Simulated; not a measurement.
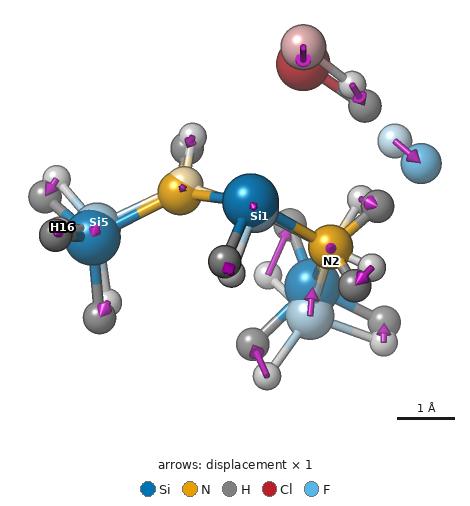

This is a constrained relaxation of Si$_{3}$N$_{2}$H$_{11}$ClF (multiplicity 2). The starting structure is drawn faded, the final one solid; purple arrows show the displacements, at their true length. The two geometries are superimposed by the best rigid fit.

A ball-and-stick model, seen at a tilt.

The reaction that was planned forms Si1–Cl8, H7–F10, N2–H9 and breaks Si1–N2, H7–Cl8, H9–F10 (atoms numbered from 1 in input order).

All numbers below come from an electronic-structure code, UKS PBE0-D4/def2-SVP. (held fixed: the distance between atoms 1 (Si) and 8 (Cl), the distance between atoms 7 (H) and 10 (F), the distance between atoms 2 (N) and 9 (H), the distance between atoms 1 (Si) and 2 (N), the distance between atoms 7 (H) and 8 (Cl), the distance between atoms 9 (H) and 10 (F), counting from 1; force threshold 0.04 eV/Å; at most 150 steps)

What happened in the run?

Answer. The atom that moves furthest after the best rigid fit is an H atom (0.98 Å). By element the largest moves are H 0.98 Å, Cl 0.96 Å, F 0.67 Å, Si 0.54 Å, N 0.26 Å. Some distances before and after: H–Si 1.466 → 1.507 Å, H–Si 1.460 → 1.492 Å, N–Si 1.797 → 1.826 Å, N–Si 1.736 → 1.754 Å. Bond angles that change, for instance: Si–N–H 106.3° → 96.9°, Si–N–H 107.8° → 114.3°, H–N–H 101.4° → 106.8°. Among other motions, groups turn about N–Si by about 30°. After 14 geometry steps the energy has fallen by 0.233 eV. Largest force component left free by the constraints: 0.74 eV/Å at the start, 0.022 eV/Å at the end. The run took about 70 s of wall time on a shared GPU.

Hardware: one NVIDIA H100 GPU, with 4 threads of AMD EPYC 7R13. The host and GPU were shared with other jobs. The program was a development build.
